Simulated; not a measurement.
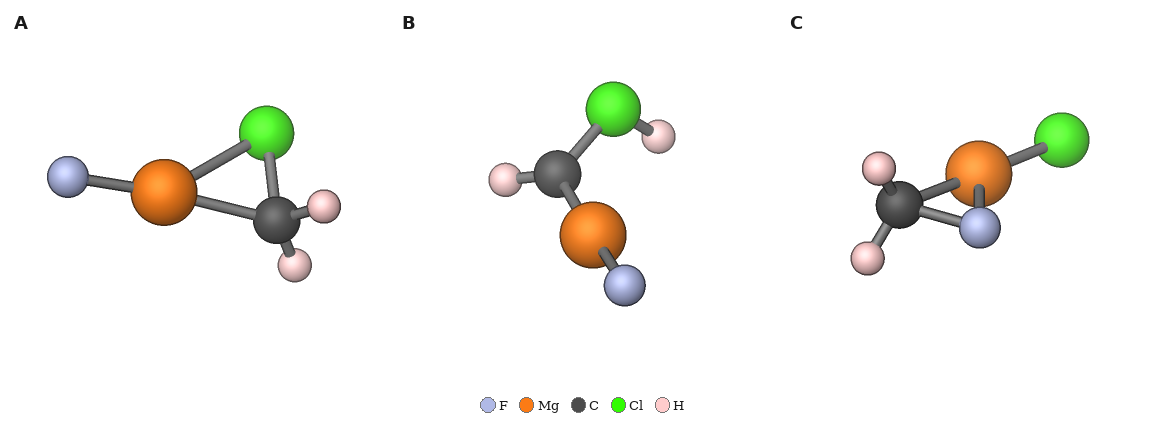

3 stationary structures of one formula. Geometries: PBE0-D4/def2-TZVP. Electronic energies: r2SCAN-D4/def2-TZVPP, without zero-point energy. No frequency run is at hand to confirm each as a minimum.

**Rank them by energy, lowest first.**

A is lowest (Cs); C lies 5.6 kcal/mol above it (Cs), B lies 88.0 kcal/mol above it (C1).

Run times: 3 timed runs behind this (r2SCAN-D4/def2-TZVPP; inputs of 6 atoms) took 3.9 s of wall time each, on 2 threads of Arm Neoverse V2. The hosts were shared with other jobs. The program was a development build.
